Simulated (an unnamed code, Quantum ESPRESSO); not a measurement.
# Ir chain with one bond drawn out by 0.3 Å: ballistic transmission, part 2 of 4

Wanted: the transmission near the Fermi level and the conductance of this junction: Ir chain with one bond drawn out by 0.3 Å.

Quantum ESPRESSO 7.5; plane-wave DFT, PBE, GBRV ultrasoft pseudopotentials; cross-check by the unnamed code with PAW datasets.

So far. Step 2 (SCF with pw.x): The run needed 26 iterations to bring the estimated error under 1e-07 Ry; the largest force on any atom, held or free, is 1.01 eV/Å.

### 3. The open system

Level of this step: transmission by pwcond, lead and junction from one cell; plane-wave DFT, PBE, GBRV ultrasoft pseudopotentials (Quantum ESPRESSO).

prefixt takes both regions from one run: the lead from 0 to bdl, the scattering region from bdl to bds (units of alat). ikind = 1 puts the same lead on both sides. The program's T_tot counts both spins in a run without spin; the tables below give T per spin.

The input, cond.in:

```
&inputcond
  outdir = './out'
  prefixt = 'scf'
  tran_file = 'cond.dat'
  bdl = 0.6133333333
  bds = 4.3333333333
  ikind = 1
  ewind = 4.0
  epsproj = 1e-05
  nz1 = 7
  energy0 = 2.0
  denergy = -0.1
/
1
  0.00000000 0.00000000 1.00000000
41
```

Launch:

```
$ OMP_NUM_THREADS=1 mpirun -n 4 pwcond.x -in cond.in > cond.out
```

The log of the run:

```text
[banner, memory and clock lines left out]
Program PWCOND v.7.5 starts

          URL

     ./out/scf.save/

     IMPORTANT: XC functional enforced from input :
     Exchange-correlation= PBE
                           (   1   4   3   4   0   0   0)
     Any further DFT definition will be discarded
     Please, verify this is what you really want

     negative rho (up, down):  4.514E+00 0.000E+00
     Reading collected, re-writing distributed wavefunctions

===== INPUT FILE containing all the regions =====

     GEOMETRY:

     lattice parameter (alat)  =      14.1729  a.u.
     the volume                =   12336.7990 (a.u.)^3
     the cross section         =     200.8724 (a.u.)^2
     l of the unit cell        =       4.3333 (alat)
     number of atoms/cell      =           14
     number of atomic types    =            1

     crystal axes: (cart. coord. in units of alat)
               a(1) = (  1.0000  0.0000  0.0000 )
               a(2) = (  0.0000  1.0000  0.0000 )
               a(3) = (  0.0000  0.0000  4.3333 )

   Cartesian axes

     site n.     atom                  positions (alat units)
          1        Ir     tau(  1)=(  0.5000  0.5000  4.3333  )
          2        Ir     tau(  2)=(  0.5000  0.5000  0.3067  )
          3        Ir     tau(  3)=(  0.5000  0.5000  0.6133  )
          4        Ir     tau(  4)=(  0.5000  0.5000  0.9200  )
          5        Ir     tau(  5)=(  0.5000  0.5000  1.2267  )
          6        Ir     tau(  6)=(  0.5000  0.5000  1.5333  )
          7        Ir     tau(  7)=(  0.5000  0.5000  1.8400  )
          8        Ir     tau(  8)=(  0.5000  0.5000  2.1867  )
          9        Ir     tau(  9)=(  0.5000  0.5000  2.4933  )
         10        Ir     tau( 10)=(  0.5000  0.5000  2.8000  )
         11        Ir     tau( 11)=(  0.5000  0.5000  3.1067  )
         12        Ir     tau( 12)=(  0.5000  0.5000  3.4133  )
         13        Ir     tau( 13)=(  0.5000  0.5000  3.7200  )
         14        Ir     tau( 14)=(  0.5000  0.5000  4.0267  )

     nr1s                      =           54
     nr2s                      =           54
     nr3s                      =          240
     nr1sx                     =           54
     nr2sx                     =           54
     nr3sx                     =          240
     nr1                       =           60
     nr2                       =           60
     nr3                       =          256
     nr1x                      =           60
     nr2x                      =           60
     nr3x                      =          256

 _______________________________
  Radii of nonlocal spheres:

     type       ibeta     ang. mom.          radius (alat units)
       Ir         1         0                    0.1805
       Ir         2         0                    0.1805
       Ir         3         1                    0.1805
       Ir         4         1                    0.1805
       Ir         5         1                    0.1805
       Ir         6         2                    0.1805
       Ir         7         2                    0.1805
----- General information -----

--- T calc. with identical leads (ikind=1) ---

     nrx                       =           54
     nry                       =           54
     nz1                       =            7

     energy0               =         2.0E+00
     denergy               =        -1.0E-01
     nenergy               =         41
     ecut2d                =         3.4E+01
     ewind                 =         4.0E+00
     epsproj               =         1.0E-05

     number of k_|| points=    1
                       cryst. coord.
        k(    1) = (   0.0000000   0.0000000), wk =   1.0000000
----- Information about left/right lead -----

     nocros                   =           21
     noins                    =           21
     norb                     =           63
     norbf                    =          273
     nrz                      =           34

      iorb      type   ibeta   ang. mom.   m       position (alat)
        1        1       1        0        1   taunew(   1)=(  0.5000  0.5000  0.0000)
        2        1       2        0        1   taunew(   2)=(  0.5000  0.5000  0.0000)
        3        1       3        1        1   taunew(   3)=(  0.5000  0.5000  0.0000)
        4        1       3        1        2   taunew(   4)=(  0.5000  0.5000  0.0000)
        5        1       3        1        3   taunew(   5)=(  0.5000  0.5000  0.0000)
        6        1       4        1        1   taunew(   6)=(  0.5000  0.5000  0.0000)
        7        1       4        1        2   taunew(   7)=(  0.5000  0.5000  0.0000)
        8        1       4        1        3   taunew(   8)=(  0.5000  0.5000  0.0000)
        9        1       5        1        1   taunew(   9)=(  0.5000  0.5000  0.0000)
       10        1       5        1        2   taunew(  10)=(  0.5000  0.5000  0.0000)
       11        1       5        1        3   taunew(  11)=(  0.5000  0.5000  0.0000)
       12        1       6        2        1   taunew(  12)=(  0.5000  0.5000  0.0000)
       13        1       6        2        2   taunew(  13)=(  0.5000  0.5000  0.0000)
       14        1       6        2        3   taunew(  14)=(  0.5000  0.5000  0.0000)
       15        1       6        2        4   taunew(  15)=(  0.5000  0.5000  0.0000)
       16        1       6        2        5   taunew(  16)=(  0.5000  0.5000  0.0000)
       17        1       7        2        1   taunew(  17)=(  0.5000  0.5000  0.0000)
       18        1       7        2        2   taunew(  18)=(  0.5000  0.5000  0.0000)
       19        1       7        2        3   taunew(  19)=(  0.5000  0.5000  0.0000)
       20        1       7        2        4   taunew(  20)=(  0.5000  0.5000  0.0000)
       21        1       7        2        5   taunew(  21)=(  0.5000  0.5000  0.0000)
       22        1       1        0        1   taunew(  22)=(  0.5000  0.5000  0.3067)
       23        1       2        0        1   taunew(  23)=(  0.5000  0.5000  0.3067)
       24        1       3        1        1   taunew(  24)=(  0.5000  0.5000  0.3067)
       25        1       3        1        2   taunew(  25)=(  0.5000  0.5000  0.3067)
       26        1       3        1        3   taunew(  26)=(  0.5000  0.5000  0.3067)
       27        1       4        1        1   taunew(  27)=(  0.5000  0.5000  0.3067)
       28        1       4        1        2   taunew(  28)=(  0.5000  0.5000  0.3067)
       29        1       4        1        3   taunew(  29)=(  0.5000  0.5000  0.3067)
       30        1       5        1        1   taunew(  30)=(  0.5000  0.5000  0.3067)
       31        1       5        1        2   taunew(  31)=(  0.5000  0.5000  0.3067)
[...]
1 -->     2     0.00000     0.00908
    1 -->     3     0.00000     0.00000
   Total T_j, R_j =    0.49187  0.50813

    2 -->     1     0.00000     0.00908
    2 -->     2     0.49187     0.49904
    2 -->     3     0.00000     0.00000
   Total T_j, R_j =    0.49187  0.50813

    3 -->     1     0.00000     0.00000
    3 -->     2     0.00000     0.00000
    3 -->     3     1.00000     0.00000
   Total T_j, R_j =    1.00000  0.00000

E-Ef(ev), T(x2 spins) =    2.0000000   3.9674939
---  E-Ef =    1.9000000  k =    0.0000000   0.0000000
---  ie =          2  ik =          1
 Nchannels of the left tip =            3
 Right moving states:
   k1(2pi/a)   k2(2pi/a)   E-Ef (eV)
  -0.0546111   0.0000034   1.9000000
  -0.0546111   0.0000034   1.9000000
  -0.2921787  -0.0000184   1.9000000
 Left moving states:
   k1(2pi/a)   k2(2pi/a)   E-Ef (eV)
   0.0546111   0.0000034   1.9000000
   0.0546111   0.0000034   1.9000000
   0.2921787  -0.0000184   1.9000000

 to transmit
 Band j to band i transmissions and reflections:
    j         i     |T_ij|^2    |R_ij|^2

    1 -->     1     0.65571     0.00031
    1 -->     2     0.00000     0.34398
    1 -->     3     0.00000     0.00000
   Total T_j, R_j =    0.65571  0.34429

    2 -->     1     0.00000     0.34398
    2 -->     2     0.65571     0.00031
    2 -->     3     0.00000     0.00000
   Total T_j, R_j =    0.65571  0.34429

    3 -->     1     0.00000     0.00000
    3 -->     2     0.00000     0.00000
    3 -->     3     1.00000     0.00000
   Total T_j, R_j =    1.00000  0.00000

E-Ef(ev), T(x2 spins) =    1.9000000   4.6228399
---  E-Ef =    1.8000000  k =    0.0000000   0.0000000
---  ie =          3  ik =          1
 Nchannels of the left tip =            3
 Right moving states:
   k1(2pi/a)   k2(2pi/a)   E-Ef (eV)
  -0.0713622   0.0000033   1.8000000
  -0.0713622   0.0000033   1.8000000
  -0.2978137  -0.0000188   1.8000000
 Left moving states:
   k1(2pi/a)   k2(2pi/a)   E-Ef (eV)
   0.0713622   0.0000033   1.8000000
   0.0713622   0.0000033   1.8000000
   0.2978137  -0.0000188   1.8000000

 to transmit
 Band j to band i transmissions and reflections:
    j         i     |T_ij|^2    |R_ij|^2

    1 -->     1     0.71676     0.00006
    1 -->     2     0.00000     0.28318
    1 -->     3     0.00000     0.00000
   Total T_j, R_j =    0.71676  0.28324

    2 -->     1     0.00000     0.28318
    2 -->     2     0.71676     0.00006
    2 -->     3     0.00000     0.00000
   Total T_j, R_j =    0.71676  0.28324

    3 -->     1     0.00000     0.00000
    3 -->     2     0.00000     0.00000
    3 -->     3     0.99998     0.00002
   Total T_j, R_j =    0.99998  0.00002

E-Ef(ev), T(x2 spins) =    1.8000000   4.8670012
[... further energies and points left out ...]
---  E-Ef =   -1.8000000  k =    0.0000000   0.0000000
---  ie =         39  ik =          1
 Nchannels of the left tip =            4
 Right moving states:
   k1(2pi/a)   k2(2pi/a)   E-Ef (eV)
   0.1591888  -0.0000250  -1.8000000
  -0.4705692  -0.0000081  -1.8000000
  -0.4758450   0.0000030  -1.8000000
  -0.4758450   0.0000030  -1.8000000
 Left moving states:
   k1(2pi/a)   k2(2pi/a)   E-Ef (eV)
  -0.1591889  -0.0000250  -1.8000000
   0.4705692  -0.0000081  -1.8000000
   0.4758450   0.0000030  -1.8000000
   0.4758450   0.0000030  -1.8000000

 to transmit
 Band j to band i transmissions and reflections:
    j         i     |T_ij|^2    |R_ij|^2

    1 -->     1     0.20211     0.64977
    1 -->     2     0.06704     0.08108
    1 -->     3     0.00000     0.00000
    1 -->     4     0.00000     0.00000
   Total T_j, R_j =    0.26915  0.73085

    2 -->     1     0.06771     0.08108
    2 -->     2     0.80279     0.04843
    2 -->     3     0.00000     0.00000
    2 -->     4     0.00000     0.00000
   Total T_j, R_j =    0.87050  0.12950

    3 -->     1     0.00000     0.00000
    3 -->     2     0.00000     0.00000
    3 -->     3     0.68196     0.00000
    3 -->     4     0.00000     0.31804
   Total T_j, R_j =    0.68196  0.31804

    4 -->     1     0.00000     0.00000
    4 -->     2     0.00000     0.00000
    4 -->     3     0.00000     0.31804
    4 -->     4     0.68196     0.00000
   Total T_j, R_j =    0.68196  0.31804

E-Ef(ev), T(x2 spins) =   -1.8000000   5.0071402
---  E-Ef =   -1.9000000  k =    0.0000000   0.0000000
---  ie =         40  ik =          1
 Nchannels of the left tip =            4
 Right moving states:
   k1(2pi/a)   k2(2pi/a)   E-Ef (eV)
   0.0836826  -0.0000246  -1.9000000
  -0.4768104  -0.0000085  -1.9000000
  -0.4878608   0.0000030  -1.9000000
  -0.4878608   0.0000030  -1.9000000
 Left moving states:
   k1(2pi/a)   k2(2pi/a)   E-Ef (eV)
  -0.0836826  -0.0000246  -1.9000000
   0.4768104  -0.0000085  -1.9000000
   0.4878608   0.0000030  -1.9000000
   0.4878608   0.0000030  -1.9000000

 to transmit
 Band j to band i transmissions and reflections:
    j         i     |T_ij|^2    |R_ij|^2

    1 -->     1     0.08422     0.79818
    1 -->     2     0.05228     0.06531
    1 -->     3     0.00000     0.00000
    1 -->     4     0.00000     0.00000
   Total T_j, R_j =    0.13650  0.86350

    2 -->     1     0.06829     0.06531
    2 -->     2     0.83624     0.03015
    2 -->     3     0.00000     0.00000
    2 -->     4     0.00000     0.00000
   Total T_j, R_j =    0.90454  0.09546

    3 -->     1     0.00000     0.00000
    3 -->     2     0.00000     0.00000
    3 -->     3     0.66210     0.00000
    3 -->     4     0.00000     0.33790
   Total T_j, R_j =    0.66210  0.33790

    4 -->     1     0.00000     0.00000
    4 -->     2     0.00000     0.00000
    4 -->     3     0.00000     0.33790
    4 -->     4     0.66210     0.00000
   Total T_j, R_j =    0.66210  0.33790

E-Ef(ev), T(x2 spins) =   -1.9000000   4.7304931
---  E-Ef =   -2.0000000  k =    0.0000000   0.0000000
---  ie =         41  ik =          1
 Nchannels of the left tip =            1
 Right moving states:
   k1(2pi/a)   k2(2pi/a)   E-Ef (eV)
  -0.4830267  -0.0000090  -2.0000000
 Left moving states:
   k1(2pi/a)   k2(2pi/a)   E-Ef (eV)
   0.4830267  -0.0000090  -2.0000000

 to transmit
 Band j to band i transmissions and reflections:
    j         i     |T_ij|^2    |R_ij|^2

    1 -->     1     0.94705     0.05292
   Total T_j, R_j =    0.94705  0.05292

E-Ef(ev), T(x2 spins) =   -2.0000000   1.8941063
   T_tot     2.00000      0.39675E+01
   T_tot     1.90000      0.46228E+01
   T_tot     1.80000      0.48670E+01
   T_tot     1.70000      0.50083E+01
   T_tot     1.60000      0.51090E+01
   T_tot     1.50000      0.51865E+01
   T_tot     1.40000      0.52459E+01
   T_tot     1.30000      0.52890E+01
   T_tot     1.20000      0.53178E+01
   T_tot     1.10000      0.53361E+01
   T_tot     1.00000      0.53489E+01
   T_tot     0.90000      0.60972E+01
   T_tot     0.80000      0.65080E+01
   T_tot     0.70000      0.67225E+01
   T_tot     0.60000      0.68457E+01
   T_tot     0.50000      0.69673E+01
   T_tot     0.40000      0.71065E+01
   T_tot     0.30000      0.72396E+01
   T_tot     0.20000      0.73357E+01
   T_tot     0.10000      0.73766E+01
   T_tot    -0.00000      0.11166E+02
   T_tot    -0.10000      0.11174E+02
   T_tot    -0.20000      0.11194E+02
   T_tot    -0.30000      0.10920E+02
   T_tot    -0.40000      0.99969E+01
   T_tot    -0.50000      0.94422E+01
   T_tot    -0.60000      0.76284E+01
   T_tot    -0.70000      0.84565E+01
   T_tot    -0.80000      0.78728E+01
   T_tot    -0.90000      0.76237E+01
   T_tot    -1.00000      0.40217E+01
   T_tot    -1.10000      0.66768E+01
   T_tot    -1.20000      0.65166E+01
   T_tot    -1.30000      0.63661E+01
   T_tot    -1.40000      0.58681E+01
   T_tot    -1.50000      0.56036E+01
   T_tot    -1.60000      0.54562E+01
   T_tot    -1.70000      0.52590E+01
   T_tot    -1.80000      0.50071E+01
   T_tot    -1.90000      0.47305E+01
   T_tot    -2.00000      0.18941E+01

Note: The following floating-point exceptions are signalling: IEEE_UNDERFLOW_FLAG
Note: The following floating-point exceptions are signalling: IEEE_UNDERFLOW_FLAG
Note: The following floating-point exceptions are signalling: IEEE_UNDERFLOW_FLAG
Note: The following floating-point exceptions are signalling: IEEE_UNDERFLOW_FLAG
```

This step gave:

| Quantity | Value |
| --- | --- |
| lead channels at the Fermi level, one spin | 6 |
| transmission at the Fermi level, one spin | 5.583 |
| conductance | 5.583 G₀ |

Per spin. Table of open channels by energy, zero at the Fermi level:

```
energy (eV)  open channels
      -2.00              1
      -1.70              4
      -1.40              6
      -1.10              6
      -0.80              6
      -0.50              6
      -0.20              6
       0.00              6
       0.20              4
       0.50              4
       0.80              4
       1.10              3
       1.40              3
       1.70              3
       2.00              3
```

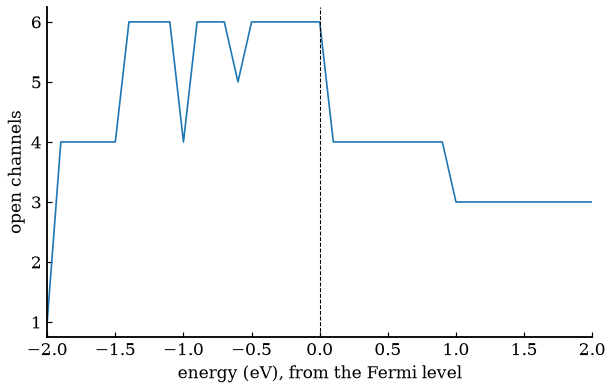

Open channels against energy.

Per spin. Table of transmission by energy, zero at the Fermi level:

```
energy (eV)  transmission
     -2.000         0.947
     -1.500          2.80
     -1.100          3.34
     -1.000          2.01
     -0.700          4.23
     -0.500          4.72
     -0.200          5.60
      0.000          5.58
      0.500          3.48
      1.000          2.67
      1.500          2.59
      2.000          1.98
```

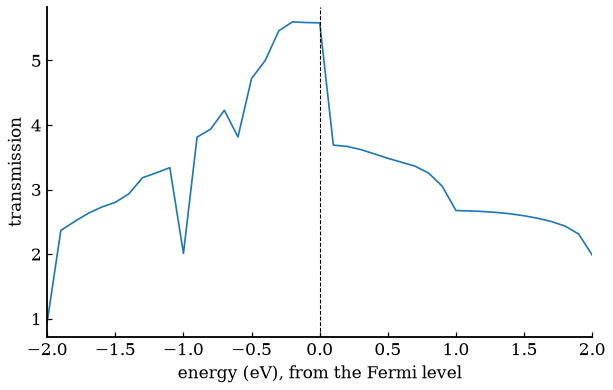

Transmission against energy.

The run is unpolarised; a magnetic state was not tried, may lie lower and would change T.

At no point does T exceed the number of channels. That doesn't clear the run: at some energies its lead has fewer channels than the second code's.

(Continued in part 3 of 4.)

[Logs are printed without paths, hosts, clocks, repeated set-up lines and the standing remarks that a program may print on its own settings, such as how far it seeks lower states.]

[Hosts, paths, dates, database ids (printed as entryN), source tags and the programs' standing remarks are cut or masked in the printed files.]

[Maps of the electrostatic potential energy from the unnamed code leave out the sawtooth potential of an applied field or a dipole correction, so their vacuum need not be flat; planar profiles and work functions include it.]
